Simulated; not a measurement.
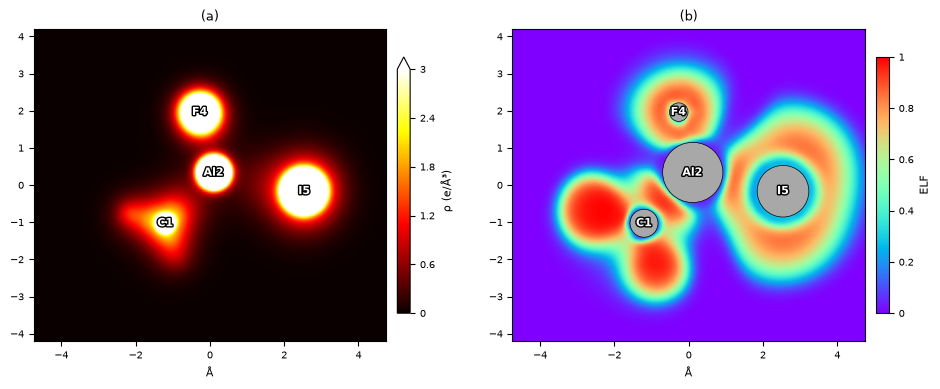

Figure. CH₂AlCuFI. (a) electron density; (b) electron localisation function on the plane of atoms C1, Al2 and I5. Grey discs cover the atomic cores in the ELF map.

Geometry: PBE0-D3(BJ)/def2-SVP; core potentials replace the inner electrons of I.

Computed with isolated molecule in a Gaussian basis; Kohn-Sham density functional theory, functional PBE0.

```xyz
7

C    -0.2935   -1.6426    1.7704
Al    0.5911   -0.8704    0.2825
Cu    1.3256   -2.0985    2.6669
F     0.9754   -1.7323   -1.0954
I     1.4084    1.4722    0.3057
H    -0.8078   -0.9539    2.4595
H    -0.8542   -2.5778    1.6163
```

> What does the map show?

- The plane passes through C, Al, F and I nuclei.
- Al–F (1.67 Å): ρ at the midpoint is about 0.87 e/Å³; the ELF peaks at about 0.85 in the valence shell of F, 0.6 Å from its nucleus, and is about 0.40 at the midpoint.
- C–Al (1.90 Å): ρ at the midpoint is about 0.75 e/Å³; the ELF peaks at about 0.95 between the atoms, as expected for a shared but strongly polarised pair.
- Al–I (2.48 Å): the density is about 0.56 e/Å³ at the midpoint; the ELF peaks at about 0.85 in the valence shell of I, 1.3 Å from its nucleus, and is about 0.85 at the midpoint.
- The ELF also peaks beside I5 and F4, away from the bonds: lone-pair regions.

The run behind this (7 atoms in its input) took 17 s of wall time on 2 threads of Arm Neoverse V1. Launch command: `dft run input.yaml --threads 2 --pin off --max-ram 4350MiB --events-out events.jsonl --progress --plain --runs-dir runs`. The host was shared, so the time is rough. The program was a development build.
